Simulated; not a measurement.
# BN: does the functional matter for S of electrons?

BN in the cubic space group F4̄3m, with a = 3.609 Å. The same cell, computed in the unnamed code with r²SCAN and PBEsol; rigid bands, constant relaxation time.

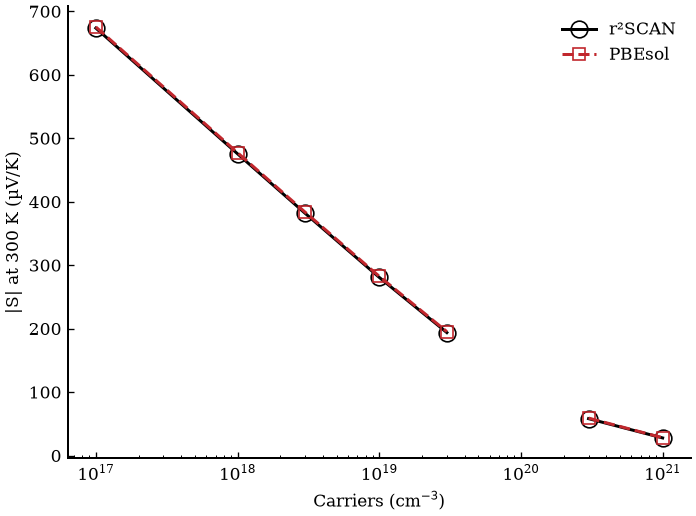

| functional | gap (eV) | |S| at 3 × 10¹⁹ cm⁻³ (µV/K) |
| --- | --- | --- |
| r²SCAN | 4.99 | 194 |
| PBEsol | 4.29 | 195 |

The gap ranges from 4.29 to 4.99 eV, but |S| of electrons at 3 × 10¹⁹ cm⁻³ differs by only 2 µV/K: with one kind of carrier S depends on the shape of its own band edge, not on the gap. Points that the mesh of k-points doesn't resolve are missing. BN usually takes another structure.

Wall times in the study that this comes from, which may hold more runs than are used here (unnamed code, BN, 2 atoms, cutoff 600 eV), all on 4 threads of AMD EPYC (Zen 3), shared host:

| run | level | k-mesh | dense mesh | runs | wall time |
| --- | --- | --- | --- | --- | --- |
| SCF | r2SCAN | 8×8×8 | – | 1 | 1.2 s |
| cell relaxation | r2SCAN | 10×10×10 | – | 2 | 3 to 5.1 s each |
| SCF, dense-mesh levels and bands, from a saved state | r2SCAN | 10×10×10 | 18×18×18 | 1 | 3.4 s |
| SCF and states at listed k-points, from a saved state | r2SCAN | 10×10×10 | – | 1 | 2.6 s |
| SCF | PBEsol | 10×10×10 | – | 1 | 1.2 s |
| SCF, dense-mesh levels and bands, from a saved state | PBEsol | 10×10×10 | 18×18×18 | 1 | 2.4 s |
| SCF and states at listed k-points, from a saved state | PBEsol | 10×10×10 | – | 1 | 1.8 s |

Each time is that of one step. Some steps read the files of earlier runs, which need not all be listed here.
